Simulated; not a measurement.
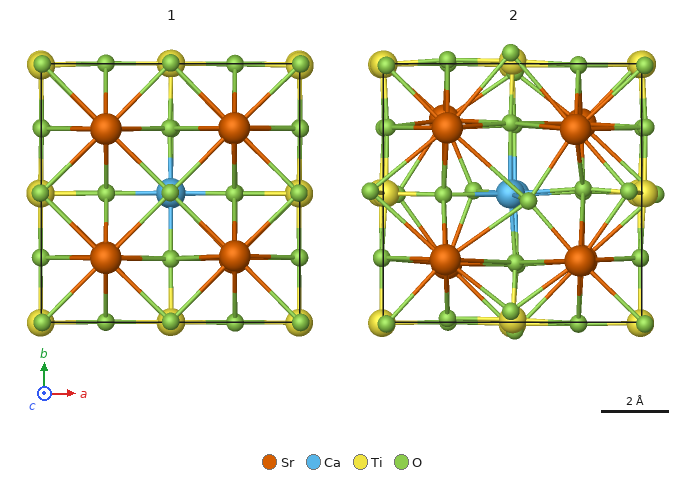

Two geometries of a defect cell of composition Sr8Ca2Ti6O24, drawn at one scale. One is the start of a relaxation, the other its converged end. A ball-and-stick model of the cell of the calculation (origin shifted), seen along the c axis.

Method: DFT, PBEsol, PAW, plane waves. Set-up: plane-wave cutoff 420 eV; k-point mesh 1 × 1 × 1; mesh shifted by (0.25, 0.25, 0.25); collinear spin; atoms relaxed in a fixed cell; force threshold 0.03 eV/Å; at most 80 steps.

Question: Which geometry has the lower energy?

Answer: Structure 2 is the relaxed one. The atoms of the start lie slightly off their symmetric places, so part of the fall in energy undoes that. The atom that moves furthest is an O atom (1.19 Å roughly along −a). Largest moves by element: O 1.19 Å, Sr 0.30 Å, Ca 0.19 Å, Ti 0.09 Å. The lattice vectors keep their values. Near-neighbour distances that change, for instance: O–Sr 2.744 → 3.895 Å, O–Sr 2.708 → 3.817 Å, O–Sr 2.725 → 3.392 Å, O–Sr 2.787 → 3.416 Å. Bonds break, among them: O–Sr (2.71 → 3.82 Å), O–Sr (2.74 → 3.90 Å). Among the angles between lasting bonds that change: Ca–O–Ca 179.4° → 113.9°, Sr–O–Sr 89.1° → 137.2°, Ca–O–Ti 177.8° → 139.6°. The energy falls by 4.637 eV per cell of the calculation in 18 geometry steps. The largest force component goes from 5.8 to 0.021 eV/Å.

Limits of the set-up: the periodic images lie only 7.8 Å apart, so the values are limited by the cell's size.

Timing: the PBEsol relaxation behind this (40 atoms in its input) took 2.8 min of wall time on 7 threads of Arm Neoverse V2. The command was `dft run in.yaml --threads 7 --pin off --max-ram 13300MiB --runs-dir r --events-out ev --progress --plain`. The host was shared, so the time is rough. The program was a development build.
